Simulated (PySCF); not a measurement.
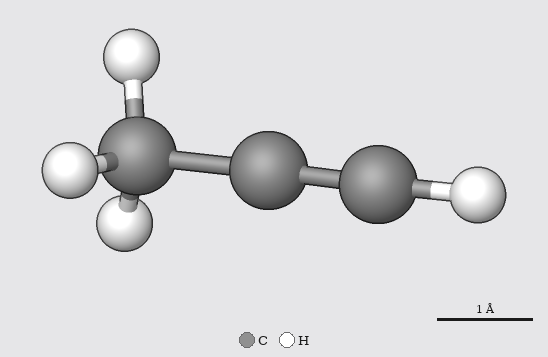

C₃H₄, before the relaxation. The picture is a ball-and-stick view, seen from a free direction.

The start comes from MMFF94s. Its atoms were then displaced at random by about 0.03 Å.

Theory: PBE0-D3(BJ)/def2-SVP geometry optimisation, gas phase in PySCF 2.14.0, density-fitted response routines.

```xyz
7

C     1.7600   -0.1624   -0.0169
C     0.4877   -0.0391    0.0751
C    -1.0110    0.0410    0.1910
H     2.8583   -0.1325   -0.1386
H    -1.4194    0.3706   -0.7462
H    -1.3801   -0.9187    0.4543
H    -1.2038    0.7390    1.0125
```

**Where does the relaxation end?**

The energy falls by 0.378 eV in 7 geometry steps. The largest move after the best rigid fit is that of H4, 0.085 Å. By element the largest moves are H 0.085 Å, C 0.077 Å. Some distances before and after: C1–C2 1.282 → 1.211 Å, C2–C3 1.505 → 1.453 Å, C3–H6 1.061 → 1.101 Å, C1–H4 1.105 → 1.074 Å. Bond angles that change, for instance: C2–C1–H4 172.6° → 180.0°, C2–C3–H7 105.5° → 111.0°, H5–C3–H7 113.1° → 107.9°.

Final geometry:

```xyz
7

C     1.7149   -0.1095   -0.0324
C     0.5108   -0.0422    0.0742
C    -0.9346    0.0384    0.2029
H     2.7830   -0.1702   -0.1271
H    -1.3965    0.3791   -0.7367
H    -1.3641   -0.9436    0.4541
H    -1.2215    0.7460    0.9961
```

The end point in the same view:

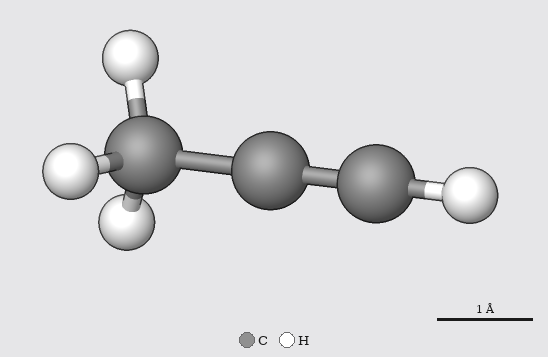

The PBE0-D3(BJ)/def2-SVP geometry optimisation behind this (7 atoms in its input) took 13 s of wall time on one thread of Intel Xeon Platinum 8259CL, with a peak memory of 0.28 GiB. The host was shared with other jobs, which can slow a run.
